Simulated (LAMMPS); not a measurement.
# How B₂O₃ glass is made in a simulation

100 atoms are held at 3000 K as a melt and then, over the shaded 27 ps, cooled to 300 K at 100 K/ps at fixed volume, with Guillot and Sator's pair potential (2007) with the boron terms of Wang and co-workers (2018) in LAMMPS; after 10 ps more at zero pressure the cell has 1.95 g/cm³. Dots are single snapshots, and so few atoms make the temperature jump about.

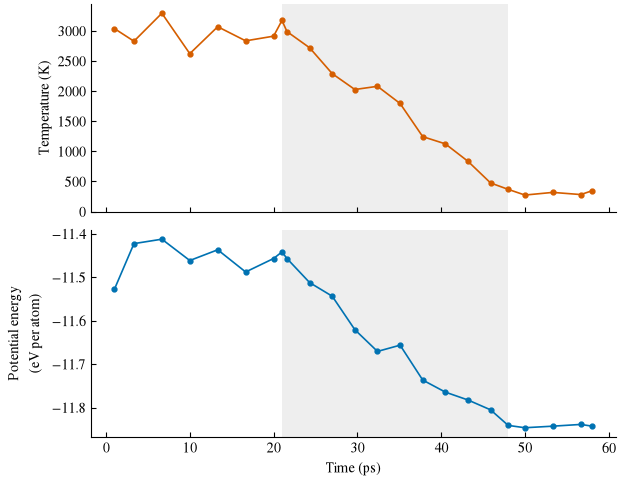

From the melt to the end the potential energy falls by 0.39 eV per atom. Atoms that swing about fixed places lose 3/2 k_B of it for each kelvin, 0.35 eV from the mean 2985 K of the melt to 315 K; the other 0.04 eV goes with the change of structure, and with the wider swings of a melt. 100 K/ps is 1 × 10¹⁴ K/s, far faster than bulk samples can be quenched.

The run (LAMMPS, preparing the cell, B2O3, 100 atoms) took 32 s on 1 thread of Arm Neoverse V1, shared host.
